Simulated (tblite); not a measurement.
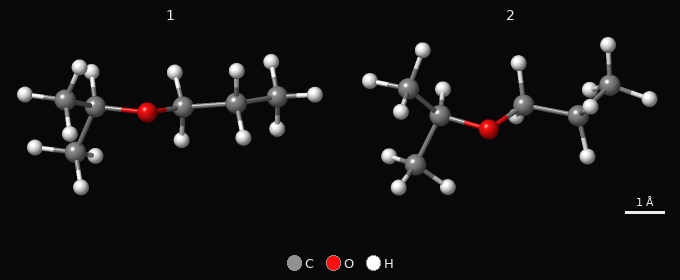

Two geometries of C$_{6}$H$_{14}$O, drawn at one scale. One is the start of a relaxation, the other its converged end. The picture is a ball-and-stick view, seen at a tilt.

Level of theory: GFN2-xTB geometry optimisation, gas phase (tblite). 

### Which geometry has the lower energy?

Structure 1 is the relaxed one. Over 159 geometry steps the energy falls by 0.668 eV. The atom that moves furthest after the best rigid fit is an H atom (1.28 Å). Largest moves by element: H 1.28 Å, O 0.45 Å, C 0.43 Å. Among the contacts that change: C–H 1.128 → 1.087 Å, C–C 1.486 → 1.525 Å, C–O 1.376 → 1.408 Å, C–O 1.389 → 1.416 Å. Bond angles that change, for instance: O–C–C 115.5° → 106.4°, C–O–C 108.3° → 115.6°, C–C–O 115.4° → 108.4°. Groups turn about C–O by about 45°, C–C by about 25°.

Time and hardware: the GFN2-xTB geometry optimisation behind this (21 atoms in its input) took 0.88 s on one thread of Intel Xeon Platinum 8581C, with a peak memory of 0.18 GiB. The host was shared with other jobs, which can slow a run.
